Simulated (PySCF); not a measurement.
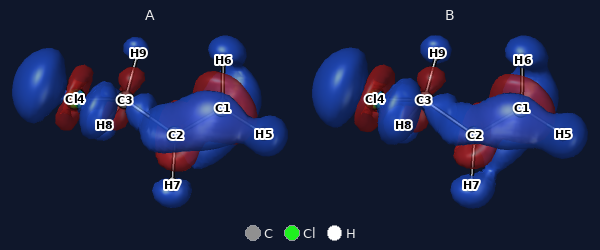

*C₃H₅Cl, charge +1, doublet, SMILES `[CH2][CH+]CCl`. The two Fukui functions at ±0.03 e/Å³ (blue positive, red negative).*

PySCF calculation, B3LYP/def2-TZVP, gas phase; geometry: GFN2-xTB. No frequency check shows the geometry to be a minimum. GFN2-xTB bond lengths at metals and heavier atoms can be off by up to 0.1 Å and shapes distorted, which carries into these values. GFN2-xTB doesn't know the spin state, so this open-shell geometry is rough.

Input

```python
import numpy as np
from pyscf import gto, scf, dft
from pyscf.scf import atom_ks, atom_hf
from scipy.linalg import block_diag

def solve(mol, dm0=None, hcore=None):
    mf = (dft.UKS if mol.spin else dft.RKS)(mol, xc='b3lyp')
    mf.grids.level = 3
    mf = mf.density_fit(auxbasis='def2-universal-jkfit')
    mf.conv_tol, mf.max_cycle = 1e-8, 80
    if hcore is not None:
        mf.get_hcore = lambda *args: hcore
    mf.kernel(dm0)
    if not mf.converged:
        mf = mf.newton().run(mf.mo_coeff, mf.mo_occ, max_cycle=30)
    assert mf.converged, 'SCF not converged'
    return mf

mol = gto.M(atom='''
C     -1.90614     0.47765     0.18753
C     -1.01118    -0.30715    -0.42959
C      0.14962    -0.95604     0.27343
Cl     1.28259     0.38718    -0.04314
H     -2.84937     0.72691    -0.28395
H     -1.76408     0.87444     1.18448
H     -1.08016    -0.51318    -1.49272
H      0.49264    -1.87079    -0.20803
H      0.00306    -1.08610     1.34546
''', basis='def2-tzvp', charge=1, spin=1, verbose=4)
mf = solve(mol)
out = dict(e0=mf.e_tot, dm0=mf.make_rdm1(), c=mf.mo_coeff, occ=mf.mo_occ, eps=mf.mo_energy)
for name, dq, spin in [('cation', 1, 0), ('anion', -1, 0)]:
    ion = mol.copy().set(charge=mol.charge + dq, spin=spin).build()
    mi = solve(ion)
    if spin and dq > 0 and mol.nao < 130:
        c, _, stable, _ = mi.stability(return_status=True)
        if not stable:
            mi = solve(ion, mi.make_rdm1(c, mi.mo_occ))
    print(name, 'vertical energy change / eV', (mi.e_tot - mf.e_tot) * 27.211386)
    out.update({'e_' + name: mi.e_tot, 'dm_' + name: mi.make_rdm1(), 's2_' + name: mi.spin_square()[0], 'eps_' + name: mi.mo_energy, 'occ_' + name: mi.mo_occ})
# spherically averaged free atoms, for the promolecule
atm = atom_ks.get_atm_nrks(mol, xc='b3lyp')
pro = block_diag(*[(atm[a[0]][2] * atm[a[0]][3]) @ atm[a[0]][2].T for a in mol._atom])
np.savez('result.npz', pro=pro, **out)
```

Launched as:

```sh
OMP_NUM_THREADS=1 python input.py
```

The run took 99 s on 1 thread of Arm Neoverse V1, on a shared host, peak memory 0.68 GiB.

Partitions, critical points and surface values were worked out afterwards from this run's density.

### Why do the two look alike?

The electron leaves from or enters the same singly occupied orbital. A is f⁺, B is f⁻. f⁻ (Hirshfeld-condensed) is largest on Cl4 (0.34) and C1 (0.20); the vertical ionisation energy is 16.71 eV (to the singlet dication, which needn't be its lowest state). f⁺ (Hirshfeld-condensed) is largest on Cl4 (0.30) and C1 (0.21); the vertical electron affinity is 9.12 eV (to the singlet neutral species, which needn't be its lowest state; rough: the basis has no diffuse functions).
